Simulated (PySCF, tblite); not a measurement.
**C₃H₃NO, a complex of two parts: infrared bands, NMR shifts, interaction energy, spin-spin couplings, core binding energies and electronic excitations**

What infrared bands, NMR shifts, interaction energy, spin-spin couplings, core binding energies and electronic excitations should one expect for `CC#N` with `[C-]#[O+]`?

Programs: tblite 0.8.0 and PySCF 2.14.0. All values are calculated, for the isolated system unless a continuum is named. Atoms count from 0, parts from 1.

## (1) Starting point

8 atoms, charge 0, multiplicity 1; geometry: rigid parts in contact. Parts: 1 = atoms 0–5, `CC#N`, charge 0; 2 = atoms 6–7, `[C-]#[O+]`, charge 0.

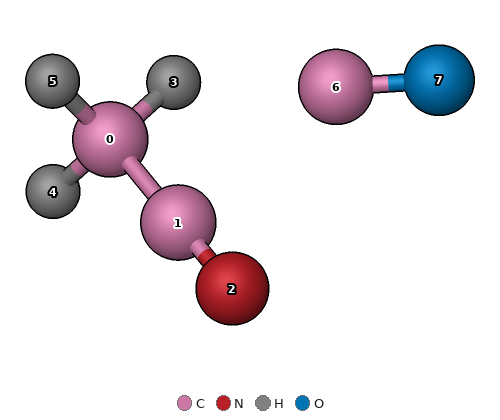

The starting geometry (carbon pink, nitrogen red, hydrogen grey, oxygen blue), atoms numbered.

## (2) Search for minima with GFN2-xTB

What the job is given:

```
{"job": {"kind": "dock", "xc": "GFN2-xTB", "basis": "xTB"}, "charge": 0, "multiplicity": 1, "parts": [{"atoms": "0-5", "charge": 0, "multiplicity": 1}, {"atoms": "6-7", "charge": 0, "multiplicity": 1}]}
C     -0.487252    -0.006299     0.002600
C      0.949310     0.012618    -0.004673
N      2.091815     0.027977    -0.010761
H     -0.846364    -0.679585    -0.774738
H     -0.841377    -0.352347     0.972897
H     -0.866132     0.997637    -0.185326
C      1.659793     0.498120    -2.492854
O      2.239519    -0.045528    -3.292444
```

Level: GFN2-xTB search for minima from random contacts, gas phase.

On the command line:

```sh
> OMP_NUM_THREADS=1 python cluster_run.py task.json out
```

One launch serves the whole session: the jobs run in the order shown.

What it wrote:

```text
step      E/eV     max force
  0    -403.00470    0.688
  1    -403.00785    1.042
  2    -403.02397    0.764
  3    -403.06835    1.067
  4    -402.95912    4.963
  5    -403.08029    0.179
  6    -403.08438    0.151
  7    -403.08892    0.805
  8    -403.09097    0.245
  9    -403.09212    0.071
 10    -403.09299    0.083
 11    -403.09329    0.052
 12    -403.09358    0.078
 13    -403.09392    0.091
 14    -403.09445    0.136
 15    -403.09507    0.094
 16    -403.09603    0.223
 17    -403.09674    0.171
 18    -403.09867    0.153
 19    -403.09996    0.127
 20    -403.10048    0.064
 21    -403.10137    0.192
 22    -403.10235    0.152
 23    -403.10326    0.271
 24    -403.10517    0.186
 25    -403.10725    0.280
 26    -403.10880    0.328
 27    -403.10175    1.333
 28    -403.11001    0.069
 29    -403.11029    0.063
 30    -403.11103    0.258
 31    -403.11128    0.139
 32    -403.11160    0.032
 33    -403.11180    0.033
 34    -403.11207    0.051
 35    -403.11239    0.090
 36    -403.11283    0.102
 37    -403.11324    0.059
 38    -403.11351    0.137
 39    -403.11361    0.183
 40    -403.11396    0.032
 41    -403.11420    0.110
 42    -403.11447    0.054
 43    -403.11479    0.130
 44    -403.11530    0.075
 45    -403.11545    0.234
 46    -403.11589    0.101
 47    -403.11607    0.079
 48    -403.11624    0.066
 49    -403.11632    0.072
 50    -403.11635    0.069
 51    -403.11644    0.039
 52    -403.11649    0.025
 53    -403.11657    0.029
 54    -403.11662    0.030
 55    -403.11666    0.021
 56    -403.11668    0.019
 57    -403.11671    0.018
 58    -403.11672    0.013

distinct minima (kcal/mol above the lowest): 0.00 0.66
binding energy -2.457 kcal/mol
```

Step by step: (the energy doesn't fall at every step)

```
step  energy from step 0 (eV)  largest force (eV/Å)
   0                   0.0000                0.6877
   2                  -0.0193                0.7642
   4                   0.0456                4.9629
   6                  -0.0797                0.1506
   8                  -0.0863                0.2450
  10                  -0.0883                0.0838
  12                  -0.0889                0.0776
  14                  -0.0897                0.1356
  16                  -0.0913                0.2232
  18                  -0.0940                0.1531
  20                  -0.0958                0.0639
  22                  -0.0976                0.1520
  24                  -0.1005                0.1864
  26                  -0.1041                0.3281
  28                  -0.1053                0.0687
  30                  -0.1063                0.2586
  32                  -0.1069                0.0322
  34                  -0.1074                0.0515
  36                  -0.1081                0.1020
  38                  -0.1088                0.1370
  40                  -0.1093                0.0316
  42                  -0.1098                0.0546
  44                  -0.1106                0.0746
  46                  -0.1112                0.1012
  48                  -0.1115                0.0668
  50                  -0.1116                0.0685
  52                  -0.1118                0.0257
  54                  -0.1119                0.0305
  56                  -0.1120                0.0186
  58                  -0.1120                0.0127
```

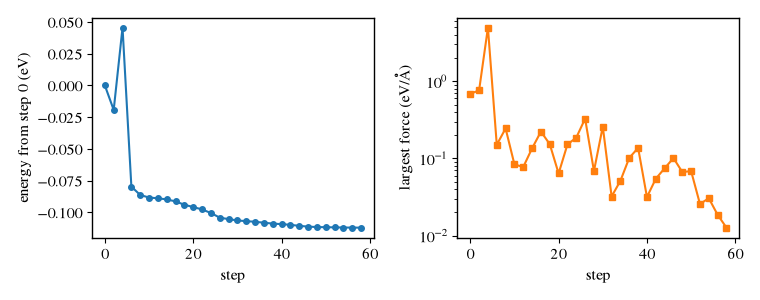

Energy and force, step by step.

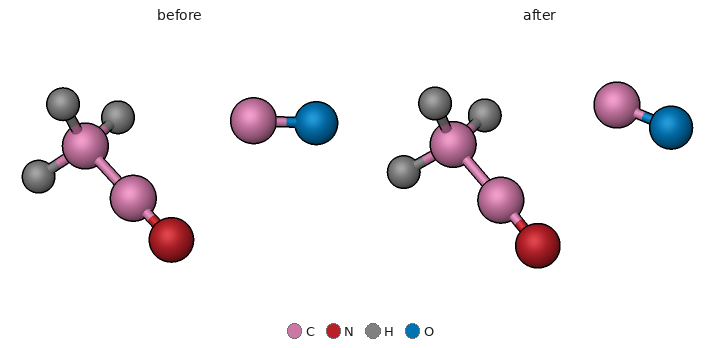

The geometry before (left) and after (right).

Close pairs (by a distance rule), those that changed most:

```
 bond  before (Å)  after (Å)  change (Å)
C1–N2       1.143      1.144      +0.001
C0–C1       1.437      1.435      -0.001
C0–H3       1.089      1.088      -0.001
C0–H5       1.089      1.089      -0.001
C6–O7       1.127      1.128      +0.001
C0–H4       1.089      1.089      +0.000
```

Contacts between the parts in the structure taken on (a selection, picked against the atoms' radii; other short pairs can be missing):

```
  atoms  distance (Å)  kind (by distance and angle)  angle (°)
C1···C6          2.68  inside the van der Waals sum          –
```

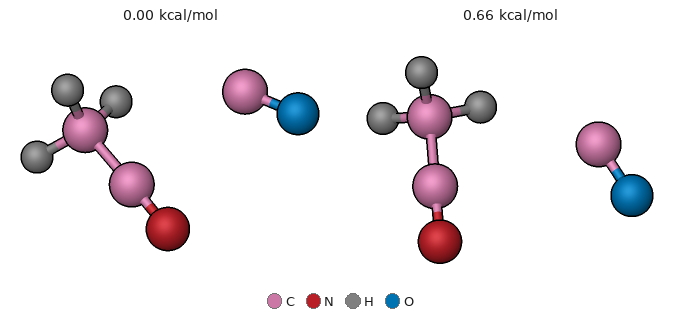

The minima found from 4 starts, with xTB energies counted from the lowest.

## (3) Harmonic vibrations: GFN2-xTB

What the job is given:

```
{"job": {"kind": "ir", "xc": "GFN2-xTB", "basis": "xTB"}, "charge": 0, "multiplicity": 1, "parts": [{"atoms": "0-5", "charge": 0, "multiplicity": 1}, {"atoms": "6-7", "charge": 0, "multiplicity": 1}]}
C     -0.441636     0.020750    -0.027139
C      0.991163    -0.055745     0.008007
N      2.131917    -0.124306     0.062393
H     -0.819310    -0.650041    -0.796493
H     -0.845261    -0.266948     0.942901
H     -0.744088     1.039903    -0.261015
C      1.294878     0.269777    -2.636123
O      2.331648     0.219201    -3.077830
```

With the program's defaults for keys left out, this is: GFN2-xTB harmonic vibrations, gas phase.

What it wrote:

```text
mode    cm-1     km/mol
  1      33.0      1.57
  2      46.1      3.72
  3      82.9     14.11
  4      95.0      1.12
  5     161.3      0.73
  6     376.1      4.33
  7     389.8      3.65
  8     994.1      8.93
  9     998.5     18.30
 10     998.9     19.30
 11    1365.9     27.97
 12    1417.8     11.59
 13    1421.9     12.51
 14    2209.1     60.28
 15    2412.2    208.09
 16    3020.3      5.40
 17    3028.9      3.51
 18    3031.8      2.94
```

The strongest bands and the atoms that carry them:

```
cm⁻¹  km/mol                               atoms
  83    14.1                    N2 52 %, O7 19 %
 998    18.3  H5 31 %, H4 26 %, C0 20 %, C1 13 %
 999    19.3  H3 36 %, H4 23 %, C0 19 %, C1 13 %
1366    28.0  H4 26 %, H3 25 %, C0 24 %, H5 24 %
2209    60.3                    C6 57 %, O7 43 %
2412   208.1                    C1 60 %, N2 39 %
```

Strongest bands of the parts alone (cm⁻¹, km/mol): part 1: 998 (18), 1368 (23), 2423 (197); part 2: 2223 (27).

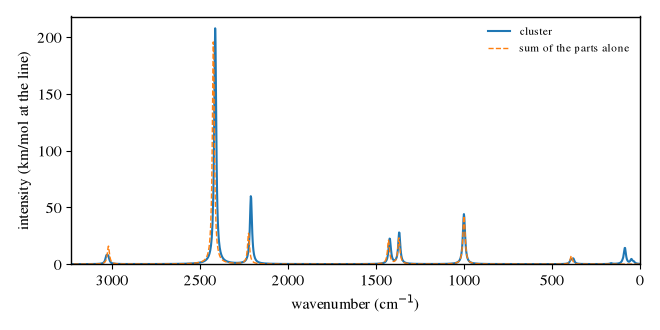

Infrared spectrum, unscaled, lines 14 cm⁻¹ wide, with the parts alone dashed.

On forming the cluster at 298.15 K and 1 atm (harmonic, kcal/mol): zero-point energy +0.56, all enthalpy terms beyond the electronic energy +0.91, −TΔS +6.39.

## (4) Optimising the geometry at PBE0-D3(BJ)/def2-SVPD

What the job is given:

```
{"job": {"xc": "PBE0", "basis": "def2-SVPD", "d3": "d3bj", "grid": 2, "kind": "geom", "shake": 0.01}, "charge": 0, "multiplicity": 1, "parts": [{"atoms": "0-5", "charge": 0, "multiplicity": 1}, {"atoms": "6-7", "charge": 0, "multiplicity": 1}]}
C     -0.421227    -0.004807    -0.022958
C      0.985485    -0.060272     0.005851
N      2.111717    -0.126625     0.053741
H     -0.786080    -0.647783    -0.800019
H     -0.848074    -0.273628     0.932350
H     -0.747996     1.044723    -0.263401
C      1.304456     0.267779    -2.635880
O      2.347106     0.224652    -3.082883
```

What it wrote:

```text
step   0  E = -245.59810344  max force = 0.074706
step   1  E = -245.60544597  max force = 0.008435
step   2  E = -245.60591143  max force = 0.001262
step   3  E = -245.60618180  max force = 0.002549
step   4  E = -245.60629501  max force = 0.001620
step   5  E = -245.60635288  max force = 0.000473
step   6  E = -245.60637796  max force = 0.000329
step   7  E = -245.60638798  max force = 0.000278
optimisation converged
```

Wall time 69 s (1 thread of Arm Neoverse N1, shared host); peak memory 0.56 GiB.

Step by step:

```
step  energy from step 0 (eV)  largest force component (eV/Å)
   0                   0.0000                          3.8415
   1                  -0.1998                          0.4337
   2                  -0.2125                          0.0649
   3                  -0.2198                          0.1311
   4                  -0.2229                          0.0833
   5                  -0.2245                          0.0243
   6                  -0.2252                          0.0169
   7                  -0.2254                          0.0143
```

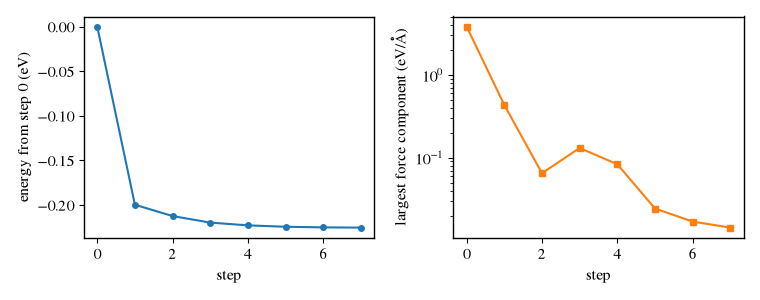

Energy and largest force along the relaxation.

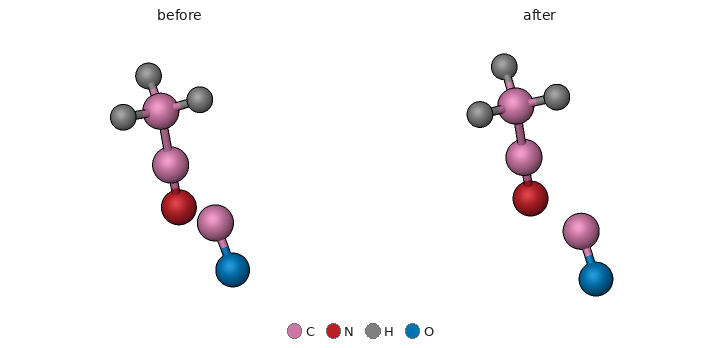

Before and after, at one scale.

Distances of close pairs at the start and the end, largest changes first:

```
 bond  before (Å)  after (Å)  change (Å)
C0–C1       1.408      1.452      +0.044
C0–H5       1.125      1.098      -0.027
C1–N2       1.129      1.156      +0.027
C0–H3       1.073      1.098      +0.025
C0–H4       1.080      1.098      +0.018
C6–O7       1.135      1.128      -0.008
```

The next job starts from the end point, and lists it.

```
                         at the end point                value
  point group (found at 0.08 Å tolerance)                   C1
rotational constants (GHz, main isotopes)  9.038, 2.105, 1.726
                        dipole moment (D)                 3.86
```

Contacts at the end point (a selection, picked against the atoms' radii; other short pairs can be missing):

```
  atoms  distance (Å)  kind (by distance and angle)  angle (°)
C1···C6          3.28  inside the van der Waals sum          –
```

Against the parts relaxed at this level the binding energy is -2.05 kcal/mol, without counterpoise.

## (5) Shielding tensors: PBE0/pcSseg-1

What the job is given:

```
{"job": {"kind": "nmr", "xc": "PBE0", "basis": "pcSseg-1"}, "charge": 0, "multiplicity": 1, "parts": [{"atoms": "0-5", "charge": 0, "multiplicity": 1}, {"atoms": "6-7", "charge": 0, "multiplicity": 1}]}
C     -0.517107     0.000255     0.164649
C      0.916441    -0.102675     0.370678
N      2.059145    -0.183043     0.526485
H     -0.824647    -0.663116    -0.654359
H     -1.054083    -0.282695     1.079666
H     -0.784640     1.030952    -0.102996
C      1.405572     0.245066    -2.852671
O      2.412227     0.291338    -3.358937
```

With the program's defaults for keys left out, this is: GIAO PBE0/pcSseg-1 NMR shielding, non-relativistic, gas phase.

What it wrote:

```text
coarse grid: 7272 points
cycle   1  E = -245.6196673340  dE =  4.253e-01  |g| = 6.727e-01  |ddm| = 2.528e+00
cycle   2  E = -245.2091925166  dE =  4.105e-01  |g| = 1.601e+00  |ddm| = 1.261e+00
cycle   3  E = -245.7132201218  dE = -5.040e-01  |g| = 7.440e-02  |ddm| = 8.586e-01
cycle   4  E = -245.7144044318  dE = -1.184e-03  |g| = 3.197e-02  |ddm| = 8.524e-02
cycle   5  E = -245.7146078283  dE = -2.034e-04  |g| = 1.097e-02  |ddm| = 2.089e-02
cycle   6  E = -245.7146268677  dE = -1.904e-05  |g| = 5.053e-03  |ddm| = 8.347e-03
cycle   7  E = -245.7146320690  dE = -5.201e-06  |g| = 9.462e-04  |ddm| = 3.315e-03
final grid: 71944 points
cycle   8  E = -245.7552362026  dE = -4.062e-07  |g| = 1.175e-02  |ddm| = 1.715e-02
cycle   9  E = -245.7551564008  dE =  7.980e-05  |g| = 2.415e-02  |ddm| = 1.554e-02
cycle  10  E = -245.7552611555  dE = -1.048e-04  |g| = 1.961e-03  |ddm| = 1.071e-02
cycle  11  E = -245.7552619821  dE = -8.266e-07  |g| = 3.295e-04  |ddm| = 1.299e-03
cycle  12  E = -245.7552619989  dE = -1.688e-08  |g| = 1.678e-04  |ddm| = 2.716e-04
cycle  13  E = -245.7552620049  dE = -5.977e-09  |g| = 3.142e-05  |ddm| = 1.188e-04
cycle  14  E = -245.7552620052  dE = -2.344e-10  |g| = 5.184e-06  |ddm| = 2.739e-05
converged SCF energy = -245.7552620052

GIAO shielding tensors (ppm)
atom      isotropic    diamagn.    paramagn.     s11        s22        s33       span
  0 C      182.134     249.760     -67.627    173.881    176.460    196.060     22.179
  1 C       62.539     261.212    -198.673    -52.398    -49.714    289.728    342.126
  2 N      -39.479     339.877    -379.356   -213.866   -211.431    306.859    520.725
  3 H       29.659      28.244       1.414     25.309     27.989     35.678     10.369
  4 H       29.594      27.789       1.805     24.995     27.347     36.441     11.447
  5 H       29.646      28.308       1.338     25.467     27.574     35.898     10.430
  6 C      -16.032     257.206    -273.239   -161.712   -159.695    273.310    435.022
  7 O      -89.915     401.547    -491.462   -340.250   -334.201    404.704    744.954

== part 1 alone, relaxed ==
coarse grid: 5096 points
cycle   1  E = -132.5195664711  dE =  2.259e-01  |g| = 3.986e-01  |ddm| = 2.125e+00
cycle   2  E = -132.3795010046  dE =  1.401e-01  |g| = 8.974e-01  |ddm| = 1.004e+00
cycle   3  E = -132.5597127689  dE = -1.802e-01  |g| = 6.754e-02  |ddm| = 6.507e-01
cycle   4  E = -132.5607447003  dE = -1.032e-03  |g| = 2.382e-02  |ddm| = 6.445e-02
cycle   5  E = -132.5608772773  dE = -1.326e-04  |g| = 3.796e-03  |ddm| = 1.868e-02
cycle   6  E = -132.5608806422  dE = -3.365e-06  |g| = 7.902e-04  |ddm| = 3.235e-03
final grid: 49528 points
cycle   7  E = -132.5772133797  dE = -1.040e-05  |g| = 4.479e-03  |ddm| = 1.331e-02
cycle   8  E = -132.5772136005  dE = -2.208e-07  |g| = 4.432e-03  |ddm| = 6.187e-03
cycle   9  E = -132.5772183270  dE = -4.726e-06  |g| = 5.494e-04  |ddm| = 2.865e-03
cycle  10  E = -132.5772183851  dE = -5.807e-08  |g| = 2.083e-04  |ddm| = 4.721e-04
cycle  11  E = -132.5772183939  dE = -8.814e-09  |g| = 4.016e-05  |ddm| = 1.339e-04
cycle  12  E = -132.5772183943  dE = -3.867e-10  |g| = 3.223e-06  |ddm| = 2.853e-05
converged SCF energy = -132.5772183943

GIAO shielding tensors (ppm)
atom      isotropic    diamagn.    paramagn.     s11        s22        s33       span
  0 C      183.113     249.531     -66.419    175.927    175.927    197.484     21.558
  1 C       64.344     260.540    -196.195    -49.248    -49.248    291.529    340.777
  2 N      -39.441     339.071    -378.512   -214.498   -214.497    310.672    525.169
  3 H       29.502      28.065       1.437     25.043     27.442     36.022     10.979
  4 H       29.503      28.065       1.438     25.043     27.442     36.022     10.979
  5 H       29.503      28.061       1.441     25.043     27.442     36.022     10.979

== part 2 alone, relaxed ==
coarse grid: 2176 points
cycle   1  E = -113.1001285819  dE =  1.906e-01  |g| = 5.340e-01  |ddm| = 1.355e+00
cycle   2  E = -112.8612098397  dE =  2.389e-01  |g| = 1.259e+00  |ddm| = 7.126e-01
cycle   3  E = -113.1520975306  dE = -2.909e-01  |g| = 2.195e-02  |ddm| = 5.280e-01
cycle   4  E = -113.1522050810  dE = -1.076e-04  |g| = 6.804e-03  |ddm| = 3.194e-02
cycle   5  E = -113.1522154668  dE = -1.039e-05  |g| = 1.091e-03  |ddm| = 6.633e-03
cycle   6  E = -113.1522156760  dE = -2.092e-07  |g| = 1.386e-04  |ddm| = 6.565e-04
final grid: 22416 points
cycle   7  E = -113.1762072529  dE =  1.268e-05  |g| = 1.148e-02  |ddm| = 9.763e-03
cycle   8  E = -113.1761198561  dE =  8.740e-05  |g| = 2.491e-02  |ddm| = 1.499e-02
cycle   9  E = -113.1762304504  dE = -1.106e-04  |g| = 1.290e-04  |ddm| = 1.052e-02
cycle  10  E = -113.1762304541  dE = -3.681e-09  |g| = 3.543e-05  |ddm| = 1.083e-04
cycle  11  E = -113.1762304543  dE = -2.598e-10  |g| = 7.333e-06  |ddm| = 2.952e-05
converged SCF energy = -113.1762304543

GIAO shielding tensors (ppm)
atom      isotropic    diamagn.    paramagn.     s11        s22        s33       span
  0 C      -17.841     256.634    -274.474   -163.225   -163.225    272.929    436.154
  1 O      -89.521     401.055    -490.576   -339.434   -339.434    410.305    749.739
```

It took 15 s on 1 thread of Arm Neoverse N1, shared host; peak memory 0.47 GiB.

No reference compound was run at this level, so shieldings alone are listed.

```
atoms                       environment  σ (ppm)
   C6                carbon bonded to O    -16.0
   C1             carbon bonded to C, N     62.5
   C0           carbon bonded to C, 3 H    182.1
   H4  hydrogen on a carbon bonded to C    29.59
   H5  hydrogen on a carbon bonded to C    29.65
   H3  hydrogen on a carbon bonded to C    29.66
   N2              nitrogen bonded to C    -39.5
   O7                oxygen bonded to C    -89.9
```

Charges from the same density, by scheme (e):

```
atoms  Mulliken    IAO  Hirshfeld  ESP fit
   C0     -0.25  -0.45      -0.08    -0.58
   C1      0.00   0.15       0.08     0.47
   N2     -0.26  -0.25      -0.23    -0.48
   C6      0.16   0.17       0.10     0.07
   O7     -0.15  -0.18      -0.08    -0.05
```

ESP fit charges:

```
atom  value (e)
  C0      -0.58
  C1       0.47
  N2      -0.48
  H3       0.16
  H4       0.22
  H5       0.18
  C6       0.07
  O7      -0.05
```

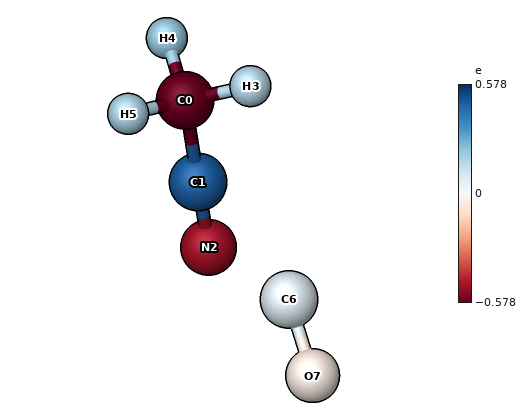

ESP fit charges, as colours on the atoms.

Mayer bond orders: C0–C1 1.03, C1–N2 3.04, C6–O7 2.41.

What binding changes (parts relaxed alone, same level, their own basis):

```
atom  σ alone (ppm)  σ in the cluster  shift on binding (ppm)
  C6         -17.84            -16.03                   -1.81
  C1          64.34             62.54                   +1.81
  C0         183.11            182.13                   +0.98
  O7         -89.52            -89.92                   +0.39
  N2         -39.44            -39.48                   +0.04
  H3          29.50             29.66                   -0.16
  H5          29.50             29.65                   -0.14
  H4          29.50             29.59                   -0.09
```

(Part 1 of 4 ends here.)
